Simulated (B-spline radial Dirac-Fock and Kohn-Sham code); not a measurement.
Atomic Ds, N2 (4p1/2) edge at 2570.9 eV (a computed orbital energy). Method: the first Born approximation on oscillator strengths in a Dirac–Hartree–Slater potential with a Latter tail, continuum alone (no white lines or fine structure) (computed with a B-spline radial code).

Predict the main features of the following plot. Energy-differential cross section of an inner-shell edge in electron energy loss, for the beam voltage and collection angle in the key.

The spectrum shows a delayed maximum about 100 eV above the edge: 0.070 b/eV just above threshold, 0.085 b/eV at most and 0.072 b/eV 300 eV higher, for 80 kV, 50 mrad. Integrated over the first 100 eV that is 7.77 b.

The computed plot:

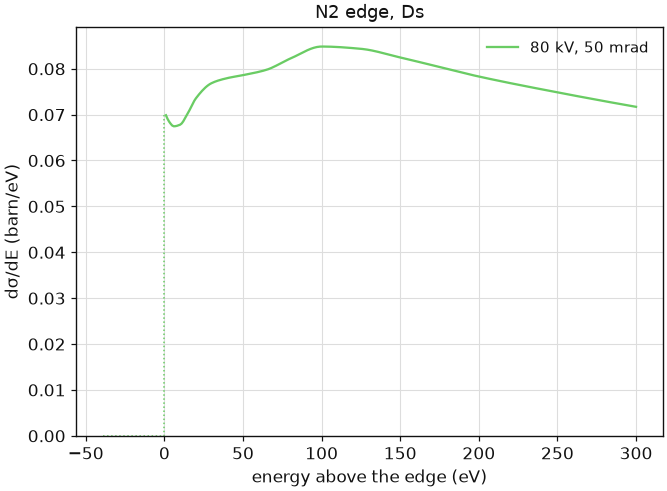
